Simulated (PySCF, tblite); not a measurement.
# C5H5FSe: geometry, infrared bands and NMR shifts

Aim: predict the infrared bands and NMR shifts of C5H5FSe (`FCc1ccc[se]1`).

The runs use tblite 0.8.0 and PySCF 2.14.0, with density-fitted response routines of our own; the level of theory stands in each step. All values are computed, except where a source is named. Atoms are numbered from 0 throughout.

**1. Starting geometry**

12 atoms, charge 0, multiplicity 1; geometry from: force field or distance geometry start.

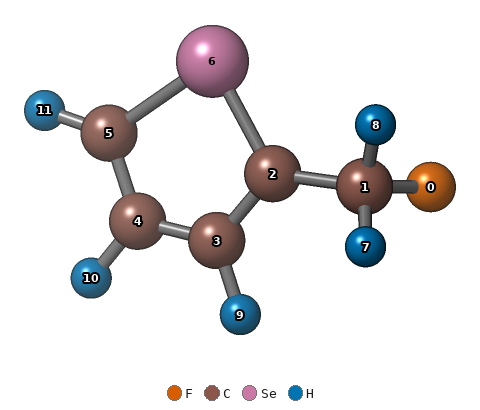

As it starts; fluorine orange, carbon brown, selenium pink, hydrogen blue, atoms numbered.

**2. Relaxing the molecule with GFN2-xTB**

Job settings and geometry (Å):

```
{"job": {"kind": "relax", "xc": "GFN2-xTB", "basis": "xTB"}, "charge": 0, "multiplicity": 1}
F     -2.480500    -0.336000     1.257000
C     -2.085300     0.095800     0.000500
C     -0.571700     0.242900     0.054300
C      0.338000    -0.702700    -0.251600
C      1.644500    -0.463700    -0.165500
C      2.109300     0.760000     0.193500
Se     0.414000     1.794800     0.512100
H     -2.409000    -0.545300    -0.809900
H     -2.482700     1.102400    -0.130700
H     -0.043400    -1.733800    -0.547300
H      2.399500    -1.269400    -0.422100
H      3.168400     1.054400     0.283700
```

Run with:

```console
OMP_NUM_THREADS=1 python probes_run.py task.json out
```

The driver reads the jobs from task.json and runs them one after another.

Output:

```text
step      E/eV     max force
  0    -574.04523    5.312
  1    -574.41432    1.941
  2    -574.53241    1.113
  3    -574.67813    1.283
  4    -574.71670    0.722
  5    -574.74622    0.433
  6    -574.75989    0.427
  7    -574.77575    0.233
  8    -574.78146    0.201
  9    -574.78668    0.200
 10    -574.79000    0.204
 11    -574.79201    0.128
 12    -574.79322    0.120
 13    -574.79427    0.103
 14    -574.79522    0.097
 15    -574.79602    0.079
 16    -574.79676    0.077
 17    -574.79753    0.092
 18    -574.79824    0.088
 19    -574.79873    0.063
 20    -574.79904    0.063
 21    -574.79934    0.053
 22    -574.79966    0.054
 23    -574.79988    0.040
 24    -574.79996    0.015
 25    -574.79998    0.011
 26    -574.79999    0.008
```

Step by step:

```
step  energy from step 0 (eV)  largest force (eV/Å)
   0                   0.0000                5.3121
   1                  -0.3691                1.9413
   2                  -0.4872                1.1133
   3                  -0.6329                1.2830
   4                  -0.6715                0.7222
   5                  -0.7010                0.4328
   6                  -0.7147                0.4271
   7                  -0.7305                0.2334
   8                  -0.7362                0.2005
   9                  -0.7415                0.2003
  10                  -0.7448                0.2035
  11                  -0.7468                0.1281
  12                  -0.7480                0.1199
  13                  -0.7490                0.1026
  14                  -0.7500                0.0969
  15                  -0.7508                0.0794
  16                  -0.7515                0.0770
  17                  -0.7523                0.0922
  18                  -0.7530                0.0877
  19                  -0.7535                0.0630
  20                  -0.7538                0.0631
  21                  -0.7541                0.0527
  22                  -0.7544                0.0545
  23                  -0.7547                0.0404
  24                  -0.7547                0.0148
  25                  -0.7548                0.0110
  26                  -0.7548                0.0081
```

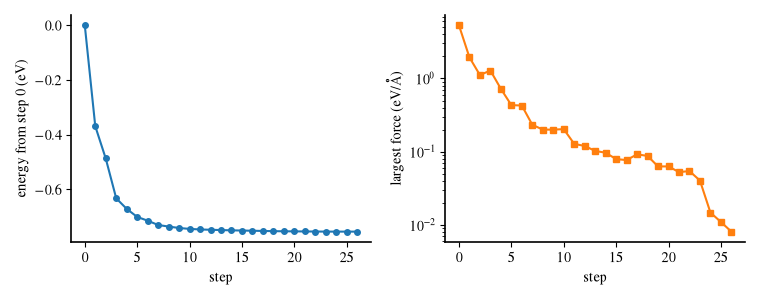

Energy and largest force along the relaxation.

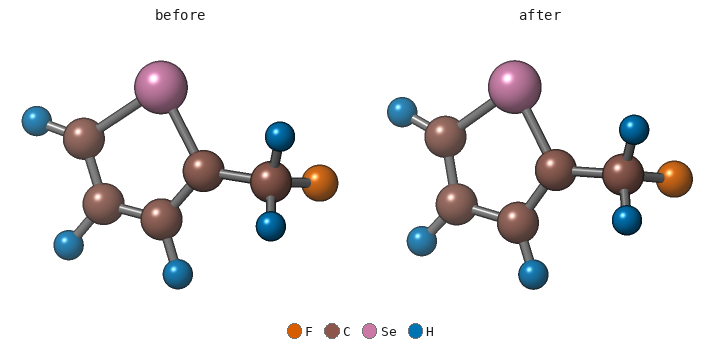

Before and after, at one scale.

Distances of close pairs at the start and the end, largest changes first:

```
  bond  before (Å)  after (Å)  change (Å)
C5–Se6       2.012      1.852      -0.160
 C3–C4       1.331      1.414      +0.083
 C3–H9       1.138      1.077      -0.061
C4–H10       1.134      1.077      -0.057
 C1–C2       1.522      1.491      -0.031
C5–H11       1.103      1.075      -0.028
C2–Se6       1.895      1.872      -0.023
 C2–C3       1.347      1.362      +0.014
```

The next job starts from the end point, and lists it.

**3. Harmonic vibrations with GFN2-xTB**

Job settings and geometry (Å):

```
{"job": {"kind": "ir", "xc": "GFN2-xTB", "basis": "xTB"}, "charge": 0, "multiplicity": 1}
F     -2.471118    -0.307487     1.232985
C     -2.003152     0.172437     0.024847
C     -0.512926     0.213086     0.010119
C      0.318738    -0.823181    -0.287735
C      1.698376    -0.528810    -0.189360
C      1.979329     0.743292     0.191758
Se     0.450574     1.745082     0.489047
H     -2.389049    -0.506950    -0.743355
H     -2.439107     1.170048    -0.097491
H     -0.048768    -1.793056    -0.578883
H      2.461991    -1.257414    -0.403337
H      2.956310     1.172265     0.325378
```

Output:

```text
mode    cm-1     km/mol
  1      12.0      4.05
  2     134.6      3.12
  3     243.3      1.68
  4     288.4      3.50
  5     413.2      1.91
  6     475.4      4.05
  7     517.6      1.77
  8     606.1      0.84
  9     659.3     26.63
 10     729.1     23.50
 11     776.6      7.79
 12     821.9     10.51
 13     857.3      0.05
 14     941.0      4.99
 15     983.0     89.34
 16    1062.8      9.64
 17    1063.8      0.31
 18    1137.5     13.89
 19    1189.1     16.04
 20    1219.3      9.20
 21    1305.9     12.95
 22    1326.0      9.77
 23    1429.8      1.44
 24    1452.0     35.92
 25    1552.6      9.74
 26    2935.5     24.55
 27    2938.3     21.40
 28    3103.9      4.89
 29    3110.9     20.13
 30    3119.6     20.68
```

The strongest bands and the atoms that carry them (share of the mass-weighted mode):

```
cm⁻¹  km/mol                               atoms
 659    26.6  C5 32 %, C1 22 %, C2 14 %, C4 11 %
 729    23.5                            H11 72 %
 983    89.3                    C1 54 %, F0 37 %
1452    35.9  C4 42 %, C5 24 %, C2 15 %, C3 15 %
2936    24.6                    H7 73 %, H8 18 %
2938    21.4                    H8 75 %, H7 20 %
3111    20.1         H9 47 %, H11 33 %, H10 13 %
3120    20.7                  H11 49 %, H10 36 %
```

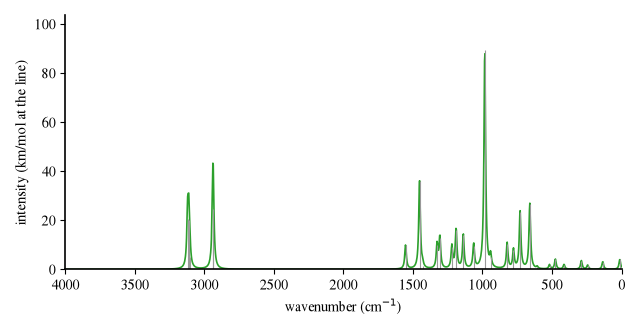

The infrared spectrum from these modes, unscaled. Lines are broadened to a width of 14 cm⁻¹ (Lorentzian).

**4. NMR shieldings: PBE0/pcSseg-1**

Same as in step 3 but for these lines:

```diff
@@ -1,2 +1,2 @@
-{"job": {"kind": "ir", "xc": "GFN2-xTB", "basis": "xTB"}, "charge": 0, "multiplicity": 1}
+{"job": {"kind": "nmr", "xc": "PBE0", "basis": "pcSseg-1"}, "charge": 0, "multiplicity": 1}
 F     -2.471118    -0.307487     1.232985
```

Method: GIAO PBE0/pcSseg-1 NMR shielding, non-relativistic, gas phase.

Output:

```text
coarse grid: 50896 points
cycle   1  E = -2693.9424559791  dE =  1.510e-01  |g| = 8.631e-01  |ddm| = 3.580e+00
cycle   2  E = -2693.8720549106  dE =  7.040e-02  |g| = 9.296e-01  |ddm| = 1.180e+00
cycle   3  E = -2693.9986821678  dE = -1.266e-01  |g| = 2.173e-01  |ddm| = 9.540e-01
cycle   4  E = -2694.0091559811  dE = -1.047e-02  |g| = 7.898e-02  |ddm| = 2.987e-01
cycle   5  E = -2694.0107885861  dE = -1.633e-03  |g| = 2.043e-02  |ddm| = 8.891e-02
cycle   6  E = -2694.0108620572  dE = -7.347e-05  |g| = 5.242e-03  |ddm| = 1.892e-02
cycle   7  E = -2694.0108676945  dE = -5.637e-06  |g| = 2.889e-03  |ddm| = 7.597e-03
final grid: 107584 points
cycle   8  E = -2694.0108904866  dE =  6.263e-06  |g| = 5.609e-03  |ddm| = 7.837e-03
cycle   9  E = -2694.0108636028  dE =  2.688e-05  |g| = 1.138e-02  |ddm| = 1.576e-02
cycle  10  E = -2694.0108987926  dE = -3.519e-05  |g| = 4.796e-04  |ddm| = 1.073e-02
cycle  11  E = -2694.0108988391  dE = -4.651e-08  |g| = 6.907e-05  |ddm| = 4.171e-04
cycle  12  E = -2694.0108988403  dE = -1.252e-09  |g| = 2.006e-05  |ddm| = 9.450e-05
cycle  13  E = -2694.0108988404  dE = -8.185e-11  |g| = 2.678e-06  |ddm| = 1.958e-05
converged SCF energy = -2694.0108988404

GIAO shielding tensors (ppm)
atom      isotropic    diamagn.    paramagn.     s11        s22        s33       span
  0 F      376.069     471.464     -95.394    329.206    347.739    451.264    122.058
  1 C      105.542     235.020    -129.478     75.292     89.045    152.290     76.998
  2 C       28.305     261.324    -233.020    -48.051     11.169    121.796    169.847
  3 C       48.827     250.686    -201.859    -31.426     36.917    140.990    172.416
  4 C       52.161     252.418    -200.257    -29.143     40.575    145.052    174.195
  5 C       41.213     257.118    -215.905    -53.708     38.770    138.576    192.284
  6 Se    1148.816    2996.717   -1847.901    786.792   1272.092   1387.565    600.773
  7 H       25.873      27.203      -1.331     21.691     26.194     29.733      8.042
  8 H       26.118      27.010      -0.892     21.313     27.748     29.293      7.980
  9 H       24.205      31.700      -7.495     21.165     23.459     27.990      6.824
 10 H       24.406      29.875      -5.469     21.100     24.034     28.084      6.985
 11 H       23.932      30.300      -6.367     20.995     22.693     28.109      7.114
```

Run time: 46 s. Hardware: 1 thread of Arm Neoverse N1, shared host; peak memory 0.83 GiB.

Shifts follow as δ = σ(reference) − σ, with reference shieldings (ppm) from runs at the same level and on the same kind of geometry: 1H TMS 31.72, 13C TMS 186.9, 19F CFCl3 170.9, 77Se Me2Se 1758. The references are single molecules in the gas phase, so shifts against H2O, NH3, PH3, H3PO4 or CFCl3 are not on the usual liquid scales and can be off by tens of ppm. Atoms listed in one row are averaged.

```
 atoms                                              environment  σ (ppm)  δ (ppm)
    C2                              substituted aromatic carbon     28.3    158.6
    C5                    aromatic CH next to the ring selenium     41.2    145.7
    C3                                              aromatic CH     48.8    138.1
    C4                                              aromatic CH     52.2    134.8
    C1                 sp3 CH2 bonded to F, on an aromatic ring    105.5     81.4
   H11     hydrogen on an aromatic CH next to the ring selenium    23.93     7.78
    H9                               hydrogen on an aromatic CH    24.20     7.51
   H10                               hydrogen on an aromatic CH    24.41     7.31
H7, H8  hydrogen on an sp3 CH2 bonded to F, on an aromatic ring    26.00     5.72
    F0                                fluorine on an sp3 carbon    376.1   -205.1
   Se6             selenium bonded to 2 C, in a 5-membered ring     1149      609
```

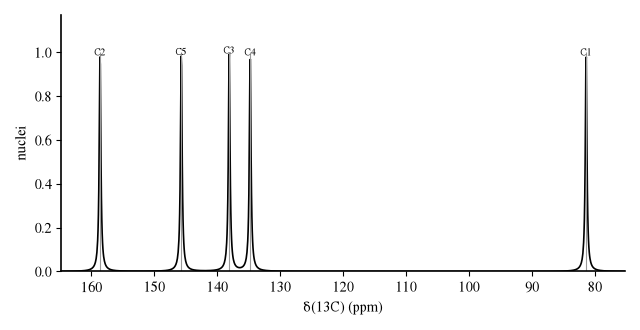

13C lines at the computed shifts, without couplings. Lines are broadened to a width of 0.31 ppm (Lorentzian).

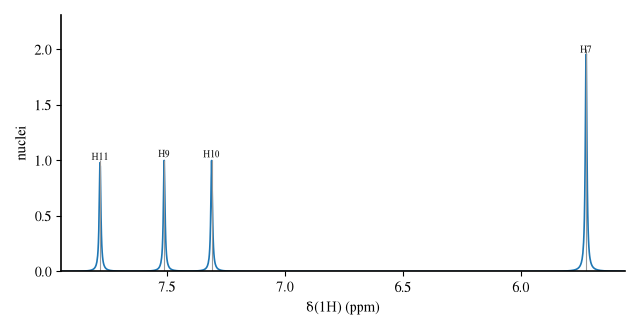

1H lines at the computed shifts, without couplings. Lines are broadened to a width of 0.01 ppm (Lorentzian).

Charges from the same density, by scheme (e):

```
atoms  Mulliken    IAO  Hirshfeld  ESP fit
   F0     -0.34  -0.33      -0.14    -0.20
   C1      0.32   0.03       0.01    -0.01
   C2     -0.46  -0.20      -0.06    -0.13
   C3      0.01  -0.17      -0.07    -0.08
   C4     -0.05  -0.18      -0.07    -0.23
   C5     -0.23  -0.34      -0.09    -0.30
  Se6      0.24   0.38       0.15     0.12
```

ESP fit charges:

```
atom  value (e)
  F0      -0.20
  C1      -0.01
  C2      -0.13
  C3      -0.08
  C4      -0.23
  C5      -0.30
 Se6       0.12
  H7       0.10
  H8       0.13
  H9       0.17
 H10       0.19
 H11       0.24
```

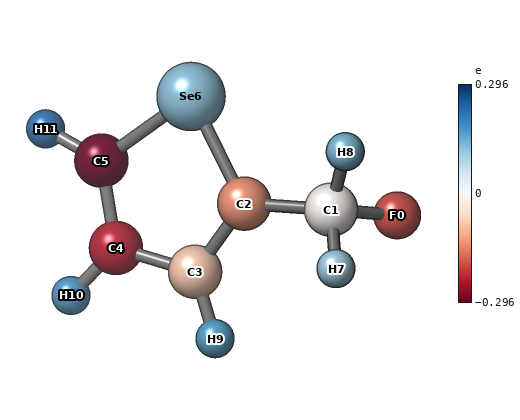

ESP fit charges, as colours on the atoms.

Mayer bond orders: F0–C1 0.91, C1–C2 1.06, C2–C3 1.53, C3–C4 1.27, C4–C5 1.57, C5–Se6 1.20, Se6–C2 1.16.

Ring of atoms C2, C3, C4, C5, Se6: NICS(0) -12.1, NICS(1) -10.8, NICS(1)zz -24.5 ppm (means of both faces).

The fields below are evaluated on a grid from the run's orbitals.

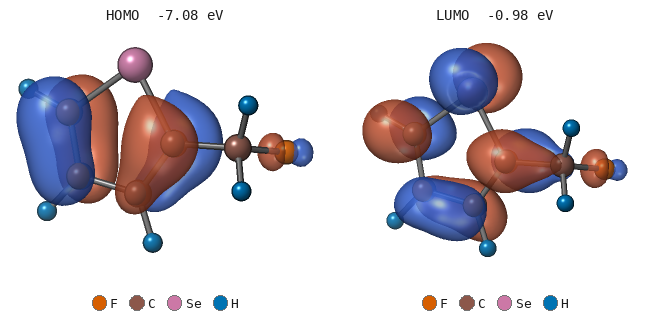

PBE0/pcSseg-1 orbitals near the gap, drawn at the value that encloses 70 % of each; the two colours are the two signs.

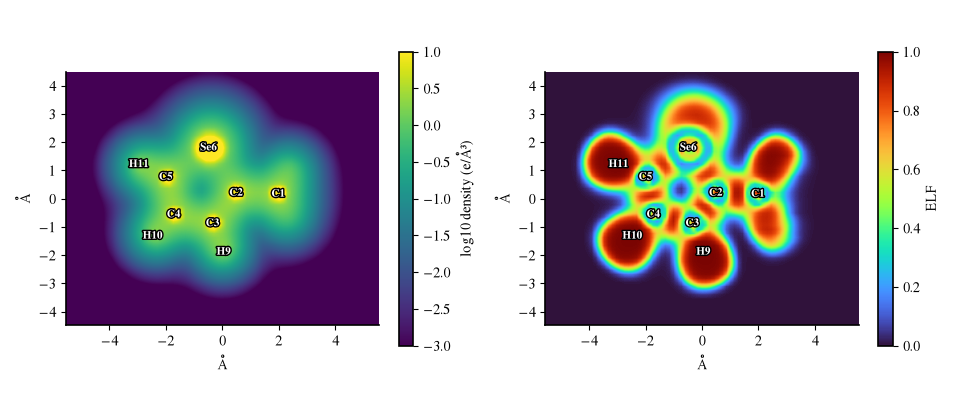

Density (left) and ELF (right) in a plane through or near 9 of the atoms.

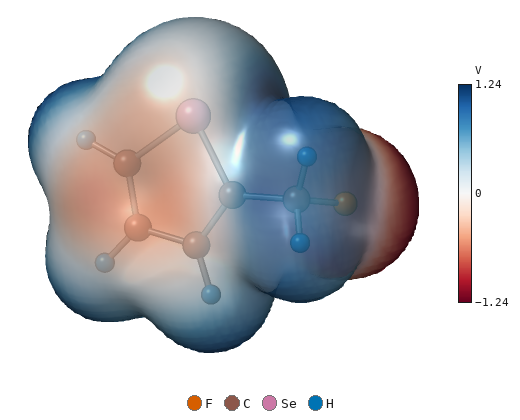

The potential that a unit positive charge feels on the 0.002 e/bohr³ surface, from -1.24 V near F0 to 1.15 V near H11.

**5. Results**

| quantity | value |
| --- | --- |
| strongest single infrared mode (GFN2-xTB) | 983 cm⁻¹, 89 km/mol |
| zero-point energy (GFN2-xTB) | 52.0 kcal/mol |
| 13C shifts against TMS (PBE0/pcSseg-1) | 158.6, 145.7, 138.1, 134.8, 81.4 ppm |
| 1H shifts against TMS (PBE0/pcSseg-1, means over atoms taken as alike) | 7.78, 7.51, 7.31, 5.72 ppm |
| 19F shifts against CFCl3 (PBE0/pcSseg-1) | -205.1 ppm |
| 77Se shifts against Me2Se (PBE0/pcSseg-1) | 609 ppm |
| surface potential, least and greatest | -1.24 V and 1.15 V |

In words: Relaxing lowered the energy by 0.755 eV in 26 steps; the close pair that moved most is C5–Se6, from 2.012 to 1.852 Å. All 30 modes are real, so the xTB geometry is a minimum. The strongest single mode, at 983 cm⁻¹, moves mainly C1 and F0. GFN2-xTB is a fitted tight-binding method: band positions and strengths are rough. Its intensities can rank the bands wrongly. At PBE0/pcSseg-1: The widest tensor belongs to Se6: span 601 ppm, with a paramagnetic part of -1848 ppm. NICS(1)zz of -25 ppm above the planar ring from C2 marks a diatropic (aromatic) ring current. By nearest atom (PBE0/pcSseg-1), the HOMO sits on C2, C5 about 29 % each; C4 17 % and the LUMO on C2, C5 about 21 % each; Se6 19 %. Spin-orbit coupling is left out, which matters for shieldings and couplings at and beside the heavy atoms.
